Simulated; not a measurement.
# Se on the P site in InP: how the atoms around it move

Se on the P site in InP, a crystal with space group F4̄3m: charge state +1, in a supercell of 54 atoms. The atoms were relaxed with r²SCAN.

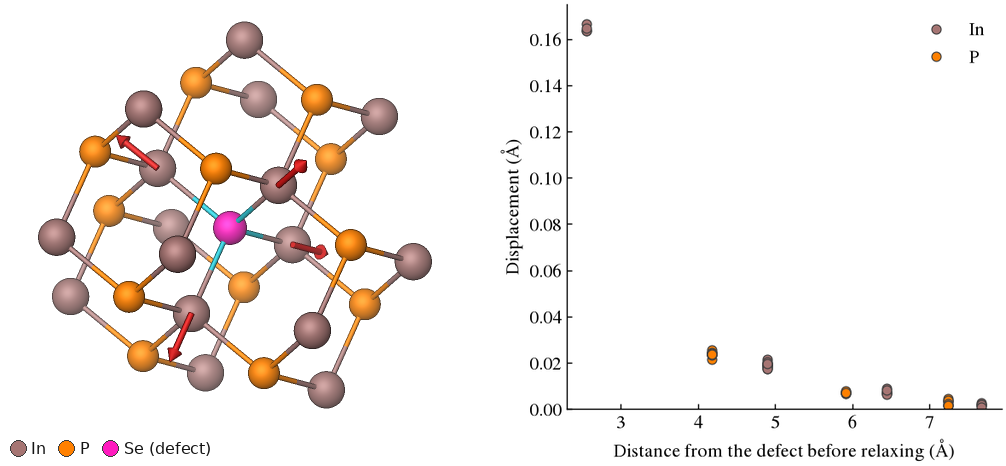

Left: the surroundings of the defect before relaxing, with arrows 9 times as long as the displacements. Right: how far each other atom moves.

The nearest neighbours of the Se atom are four In. Their distance from it grows from 2.56 to 2.72 Å on average. The largest displacement of another atom is 0.17 Å; beyond 6.3 Å, half the shortest distance between a defect and its periodic image, no atom moves by more than 0.01 Å.

The run (relaxation of atoms, r2SCAN, In27P26Se, 54 atoms, charge +1, k-mesh 2×2×2, cutoff 500 eV) took 5 min on 8 threads of Arm Neoverse V1, shared host.
